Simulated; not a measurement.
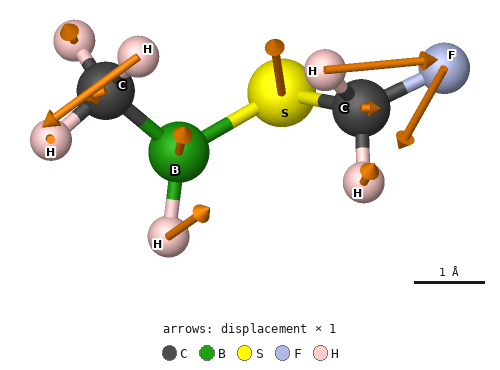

This is a relaxation of C₂H₆BFS (coarse preliminary run). The starting structure is drawn; orange arrows show the displacements, at their true length. The two geometries are superimposed by the best rigid fit.

Style: ball-and-stick. Shown at a tilt.

The start comes from a force field.

Level of theory: RKS PBE-D4/def2-SVP. Settings: force threshold 0.03 eV/Å; at most 200 steps.

What happened in the run?

Answer. The atom that moves furthest after the best rigid fit is an H atom (1.77 Å). By element the largest moves are H 1.77 Å, F 1.69 Å, S 1.53 Å, B 0.73 Å, C 0.44 Å. Near-neighbour distances that change, for instance: B–S 1.868 → 1.792 Å, C–H 1.160 → 1.110 Å, C–H 1.065 → 1.107 Å, C–F 1.342 → 1.370 Å. Bond angles that change, for instance: F–C–H 115.3° → 109.7°, B–S–C 97.0° → 102.4°, H–C–H 106.1° → 110.4°. Among other motions, groups turn about C–S by about 105°, B–S by about 90°, B–C by about 65°. After 24 accepted moves (28 points after the start) the energy has fallen by 29.8 kcal/mol. The largest force component goes from 3.1 to 0.022 eV/Å. The line search rejected the trial steps at points 10, 14, 26, 27 of the run, counted from 0. Cost: 33 s on 4 threads of Arm Neoverse V1, with other jobs on the host.
